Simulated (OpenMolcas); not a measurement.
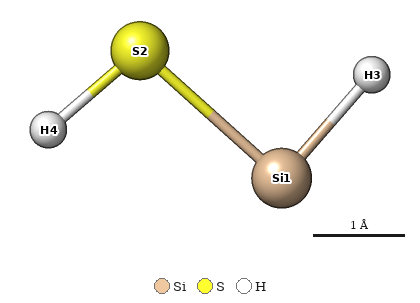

*The structure as given in the input (ball-and-stick view, seen on its broad side; atoms are numbered from 1 in the order of the input).*

Bond lengths as drawn: H–S 1.35 Å, H–Si 1.52 Å and S–Si 2.12 Å.

**Run report: SiH2S (charge +1), single-point calculation (part 1 of 2)**

The run: single-point calculation of SiH2S, charge +1, multiplicity 2. Method and program: MRCI/STO-3G (OpenMolcas 26.06).

The geometry is that of the parent species in another charge or spin state. The geometry comes from this level: PBE0-D4/def2-TZVP.

What the program printed:
```
--- Start Module: gateway ---

                                              &GATEWAY

                       available to each process: 1.9 GB of memory, 1 thread

 Basis Set     1 Label: SI.STO-3G
 Basis set is read from library:.
 basistype.tbl is not found

 Basis Set     2 Label: S.STO-3G
 Basis set is read from library:.
 basistype.tbl is not found

 Basis Set     3 Label: H.STO-3G
 Basis set is read from library:.
 basistype.tbl is not found

++    Symmetry information:
      ---------------------

                    Character Table for C1

                             E
                    a        1  x, y, xy, Rz, z, xz, Ry, yz, Rx, I
--

++    Basis set information:
      ----------------------

      Basis set label: SI.STO-3G.........

      Electronic valence basis set:
      ------------------
      Associated Effective Charge  14.000000 au
      Associated Actual Charge     14.000000 au
      Nuclear Model: Point charge

      Shell  nPrim  nBasis  Cartesian Spherical Contaminant
         s       9       3        X
         p       6       2        X

      Basis set label: S.STO-3G.........

      Electronic valence basis set:
      ------------------
      Associated Effective Charge  16.000000 au
      Associated Actual Charge     16.000000 au
      Nuclear Model: Point charge

      Shell  nPrim  nBasis  Cartesian Spherical Contaminant
         s       9       3        X
         p       6       2        X

      Basis set label: H.STO-3G.........

      Electronic valence basis set:
      ------------------
      Associated Effective Charge   1.000000 au
      Associated Actual Charge      1.000000 au
      Nuclear Model: Point charge

      Shell  nPrim  nBasis  Cartesian Spherical Contaminant
         s       3       1        X
--

++    Molecular structure info:
      -------------------------

                    ************************************************
                    **** Cartesian Coordinates / bohr, angstrom ****
                    ************************************************

     Center  Label                x              y              z                     x              y              z
        1      SI1             -0.496620      -2.030322       0.304435             -0.262800      -1.074400       0.161100
        2      S2               0.359993       1.811869      -0.390417              0.190500       0.958800      -0.206600
        3      H3               1.922796      -2.250286       1.854577              1.017500      -1.190800       0.981400
        4      H4              -1.681289       2.354599      -1.806956             -0.889700       1.246000      -0.956200

                    ***************************************
                    *    InterNuclear Distances / bohr    *
                    ***************************************

               1 SI1           2 S2            3 H3            4 H4
    1 SI1      0.000000
    2 S2       3.997379        0.000000
    3 H3       2.881823        4.897291        0.000000
    4 H4       5.008886        2.543220        6.899364        0.000000

                    *******************************************
                    *    InterNuclear Distances / angstrom    *
                    *******************************************

               1 SI1           2 S2            3 H3            4 H4
    1 SI1      0.000000
    2 S2       2.115322        0.000000
    3 H3       1.524995        2.591535        0.000000
    4 H4       2.650588        1.345814        3.650986        0.000000
--

            Nuclear Potential Energy             73.39307789 au

--- Stop Module: gateway /rc=_RC_ALL_IS_WELL_ ---

--- Start Module: seward ---

                                              &SEWARD

                       available to each process: 1.9 GB of memory, 1 thread

               SEWARD will generate:
                  Multipole Moment integrals up to order  2
                  Kinetic Energy integrals
                  Nuclear Attraction integrals (point charge)
                  One-Electron Hamiltonian integrals
                  Velocity integrals
                  Orbital angular momentum around ( -0.0345   0.0199  -0.0632 )
                  Velocity quadrupole around ( -0.0345   0.0199  -0.0632 )
                  Two-Electron Repulsion integrals

                   Integrals are discarded if absolute value <: 1.00E-14
                   Integral cutoff threshold is set to       <: 1.00E-16

            Nuclear Potential Energy             73.39307789 au

      Basis set specifications :
      Symmetry species         a
      Basis functions           20

--- Stop Module: seward /rc=_RC_ALL_IS_WELL_ ---
--- Module seward spent 1 second ---

--- Start Module: rasscf ---

                                              &RASSCF

                       available to each process: 1.9 GB of memory, 1 thread

      Header of the ONEINT file:
      --------------------------

      OrdInt status: non-squared

      Cartesian coordinates in angstrom:
      -----------------------------------------------------
      No.  Label        X            Y            Z
      -----------------------------------------------------
       1   SI1       -0.26280000  -1.07440000   0.16110000
       2   S2         0.19050000   0.95880000  -0.20660000
       3   H3         1.01750000  -1.19080000   0.98140000
       4   H4        -0.88970000   1.24600000  -0.95620000
      -----------------------------------------------------
      Nuclear repulsion energy =   73.39307789

++    Wave function specifications:
      -----------------------------

      Number of closed shell electrons          28
      Number of electrons in active shells       3
      Max number of holes in RAS1 space          0
      Max nr of electrons in RAS3 space          0
      Number of inactive orbitals               14
      Number of active orbitals                  3
      Number of secondary orbitals               3
      Spin quantum number                      0.5
      State symmetry                             1
--

++    Orbital specifications:
      -----------------------

      Symmetry species                           1
                                                 a
      Frozen orbitals                            0
      Inactive orbitals                         14
      Active orbitals                            3
      RAS1 orbitals                              0
      RAS2 orbitals                              3
      RAS3 orbitals                              0
      Secondary orbitals                         3
      Deleted orbitals                           0
      Number of basis functions                 20
--

++    CI expansion specifications:
      ----------------------------

      Number of CSFs                             8
      Number of determinants                     9
      Number of root(s) required                 1
      Root chosen for geometry opt.              1
      CI root used                               1

      highest root included in the CI            1
      max. size of the explicit Hamiltonian      8
--

++    Optimization specifications:
      ----------------------------

      RASSCF algorithm: Conventional
      Maximum number of macro iterations       200
      Maximum number of SX iterations          100
      Threshold for RASSCF energy            1.000E-08
      Threshold for max MO rotation          1.000E-01
      Threshold for max BLB element          1.000E-04
      Level shift parameter                  5.000E-01
      Make Quasi-Newton update
--

      The MO-coefficients are taken from the file:
      step2.RasOrb
      Title: RASSCF average (pseudo-natural) orbitals

      Total molecular charge    1.00

      ************************************************************************************************************************
      *                                            Wave function control section                                             *
      ************************************************************************************************************************

                                         RASSCF iterations: Energy and convergence statistics
                                         ----------------------------------------------------

          iter iter root      energy       change     param      element    value   shift minimum  type update hh:mm:ss
 Nr of preliminary CI iterations:   1
        1   1    3    1  -679.70116743    0.00E+00   1.88E-05   14  18 1  1.03E-05   0.34   0.00    SX    NO    0:00:00
        2   1    3    1  -679.70116743   -3.69E-10   9.45E-06   14  18 1  5.96E-06   0.34   0.00    SX    NO    0:00:00
        3   1    3    1  -679.70116743   -1.18E-10   5.79E-06   14  18 1  4.57E-06   0.34   0.00    SX    NO    0:00:00
        4   1    3    1  -679.70116743   -5.05E-11   4.64E-06   14  18 1  3.24E-06   0.34   0.00    SX    NO    0:00:00
      Convergence after  4 iterations
        5   1    3    1  -679.70116744   -2.58E-11   4.64E-06   14  18 1  2.38E-06   0.34   0.00    SX    NO    0:00:00

      ************************************************************************************************************************
                                                      Wave function printout:
                       occupation of active orbitals, and spin coupling of open shells (u,d: Spin up or down)
      ************************************************************************************************************************

      Note: transformation to natural orbitals
      has been made, which may change the order of the CSFs.

      printout of CI-coefficients larger than  0.05 for root  1
      energy=    -679.701167
      conf/sym  111     Coeff  Weight
             1  2u0   0.98874 0.97761
             4  udu   0.07610 0.00579
             5  02u   0.07454 0.00556
             8  0u2   0.08604 0.00740

      Natural orbitals and occupation numbers for root  1
      sym 1:   1.964744   1.004032   0.031224

      ************************************************************************************************************************
      *                                                    Final results                                                     *
      ************************************************************************************************************************

++    Final optimization conditions:
      ------------------------------

      Average CI energy                            -679.70116744
      RASSCF energy for state  1                   -679.70116744
      Super-CI energy                                -0.00000000
      RASSCF energy change                           -0.00000000
      Max change in MO coefficients              -5.204E-06
      Max non-diagonal density matrix element     4.644E-06
      Maximum BLB matrix element                  2.379E-06
      (orbital pair  14,  18 in symmetry   1)
      Norm of electronic gradient            3.176E-06
--

      Final state energy(ies):
      ------------------------

::    RASSCF root number  1 Total energy:   -679.70116744
      Von Neumann Entropy (Root   1) =  0.61800

      Mulliken population analysis for root number:  1
      -----------------------------------------------

++    Molecular charges:
      ------------------

      Mulliken charges per centre
      ---------------------------

                SI1     S2      H3      H4
      Total   13.1864 15.8224  1.0395  0.9517

      N-E      0.8136  0.1776 -0.0395  0.0483

      Total electronic charge=   31.000000

      Total            charge=    1.000000
--

      Expectation values of various properties for root number:  1
      -----------------------------------------------------------

++    Molecular properties:
      ---------------------

      Charge (e):
                      =    1.0000
      Dipole Moment (debye):
      Origin of the operator (angstrom)=   -0.0183    0.0105   -0.0335
                   X= -1.8231E+00               Y= -3.1889E+00               Z= -9.9045E-02           Total=  3.6746E+00
      Center of Charge (angstrom)
                     X=   -0.39784341               Y=   -0.65338576               Z=   -0.05407429
      Quadrupole Moment (debye*angstrom):
      Origin of the operator (angstrom)=   -0.0183    0.0105   -0.0335
                  XX= -2.0167E+01              XY=  5.9038E-01              XZ= -2.5599E-01              YY= -1.3992E+01
                  YZ= -1.5543E+00              ZZ= -1.9723E+01
      In traceless form (debye*angstrom)
                  XX= -3.3095E+00              XY=  8.8556E-01              XZ= -3.8399E-01              YY=  5.9526E+00
                  YZ= -2.3314E+00              ZZ= -2.6431E+00
--

      Mulliken spin population analysis for root number:  1
      ---------------------------------------------------

++    Molecular charges:
      ------------------

      Mulliken spin population per centre
      ---------------------------

                SI1     S2      H3      H4
      Total    0.6850  0.2587  0.0528  0.0035

      Total electronic spin=    1.000000
--

      Average orbitals are written to the RASORB file
      Natural orbitals for root   1 are written to the RASORB.1 file
      Spin density orbitals for root   1 are written to the SPDORB.1 file

--- Stop Module: rasscf /rc=_RC_ALL_IS_WELL_ ---
--- Module rasscf spent 1 second ---

--- Start Module: motra ---

                                               &MOTRA

                       available to each process: 1.9 GB of memory, 1 thread

      *** WARNING: Default frozen orbitals is overwritten by user input.
      *** Default values:   7

      Header of the integral files:

      Header of MO coefficients source file:
      * RASSCF average (pseudo-natural) orbitals

      Cartesian coordinates in angstrom:
      -----------------------------------------------------
      No.  Label        X            Y            Z
      -----------------------------------------------------
       1   SI1       -0.26280000  -1.07440000   0.16110000
       2   S2         0.19050000   0.95880000  -0.20660000
       3   H3         1.01750000  -1.19080000   0.98140000
       4   H4        -0.88970000   1.24600000  -0.95620000
      -----------------------------------------------------
      Nuclear repulsion energy =   73.39307789

      Orbital specifications:
      -----------------------

      Symmetry species:              1
      Number of basis functions:    20
      Frozen orbitals:              10
      Deleted orbitals:              0
      Number of orbitals used:      10

       SYMMETRY  BASIS FUNCTIONS       ORBITALS      INTEGRALS   CPU(SEC)  I/O(SEC)
        1 1 1 1   20  20  20  20    10  10  10  10        1540       0.00      0.00

       TOTAL CPU TIME(SEC)    0.00TOTAL I/O TIME(SEC)    0.00

--- Stop Module: motra /rc=_RC_ALL_IS_WELL_ ---

--- Start Module: guga ---

                                               &GUGA

                       available to each process: 1.9 GB of memory, 1 thread

      ************************************************************************************************************************
      *                                                        Title:                                                        *
      *                                                 (No title was given)                                                 *
      ************************************************************************************************************************

      ALL SINGLE AND DOUBLE REPLACEMENTS

      NUMBER OF ELECTRONS IN CI        11
      TOTAL SPIN QUANTUM NUMBER      0.50

              ORBITALS PER SYMMETRY
                  1
      INACTIVE    4
      ACTIVE      3
      VALENCE     0
      CORE        0
      ONEOCC      0
  Number of vertices                   98                   75

      INTERNAL CONFIGURATIONS (FORMAL)

      NUMBER OF VALENCE STATES              92
      NUMBER OF DOUBLET COUPLED SINGLES    239
      NUMBER OF TRIPLET COUPLED DOUBLES     99
      NUMBER OF SINGLET COUPLED DOUBLES    119

      OCCUPATION OF REFERENCE STATES

      REF.STATE  ORB: 1   2   3
          1           0   1   2
          2           0   2   1
          3           1   0   2
          4           1   1   1
          5           1   1   1
          6           1   2   0
          7           2   0   1
          8           2   1   0
      WAVE-FUNCTION SYMMETRY LABEL:  1

      INTERNAL CONFIGURATIONS (REAL)
```

The OpenMolcas run behind this (4 atoms in its input) took 3.6 s of wall time on one thread of Intel Xeon Platinum 8259CL (Skylake/Cascade Lake). Launch command: `pymolcas step5.input > step5.log`. The host was shared with other jobs.
